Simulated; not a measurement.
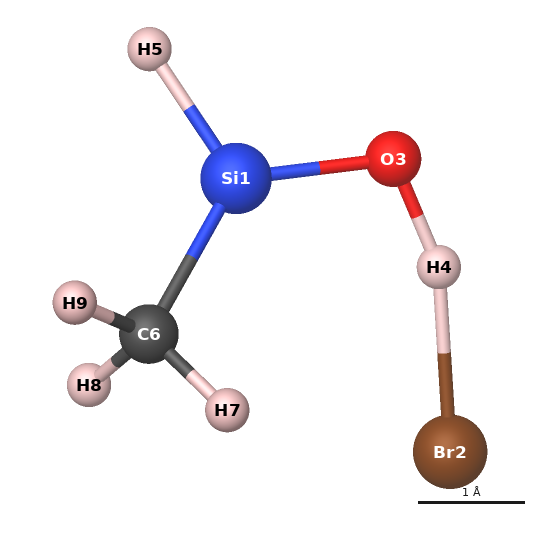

The view is orthographic, and the bar gives the scale. Computed geometry: PBE0-D4/def2-TZVP saddle-point search.

Give an XYZ file in the frame of the picture: x to the right, y up, z towards the viewer, origin at the mean of the atomic positions.

```xyz
9
CH5BrOSi
Si  -0.09   0.98  -0.10
Br   1.94  -1.61  -1.11
O    1.40   1.16  -0.52
H    1.83   0.14  -0.74
H   -0.91   2.20  -0.22
C   -0.91  -0.49   0.59
H   -0.17  -1.21   0.94
H   -1.48  -0.97  -0.22
H   -1.61  -0.20   1.37
```

Run time: a run of the calculation behind this (9 atoms in its input) needed 49 s (wall time) on 4 threads of Arm Neoverse V1. The host was shared, so the time is rough. The program was a development build.
